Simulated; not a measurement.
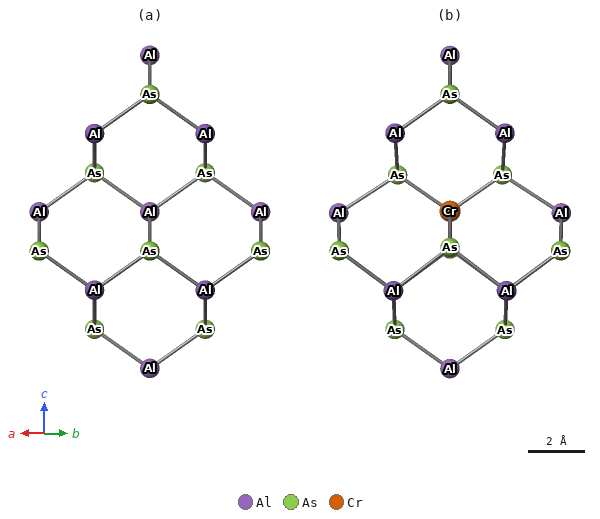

Left: perfect AlAs. Right: the same region with one point defect, after relaxing the atoms in a supercell of 64 sites. Style: ball-and-stick. Shown: the atoms within 6.0 Å of one point, in a slice 5.0 Å thick across the line of sight, along [110].

Method: DFT, PBEsol, PAW, plane waves. Settings: plane-wave cutoff 420 eV; k-point mesh 1 × 1 × 1; mesh shifted by (0.25, 0.25, 0.25); no spin polarisation. Fermi-Dirac smearing of 0.01 eV. A uniform background neutralises the charged cell. The axes drawn are those of the host's conventional cell.

Which defect is it?

An aluminium atom is replaced by chromium.

The charge state of the cell is +3.

What does the relaxation do around it?

In the host the Al atom has 4 As at 2.46 Å; the Cr atom ends with 4 As at 2.27 to 2.31 Å. Of the host's atoms, an arsenic atom moves furthest from its site, by 0.23 Å.

Limits of the set-up: an element that often carries a moment was run without spin polarisation; the cell is charged, on a uniform background, and energies carry no finite-size correction.

Time and hardware: the PBEsol relaxation behind this (64 atoms in its input) took 3.8 s of wall time on one NVIDIA GB200 GPU, with 8 threads of Arm Neoverse V2. The machine was shared, so the time is rough. The program was a development build.
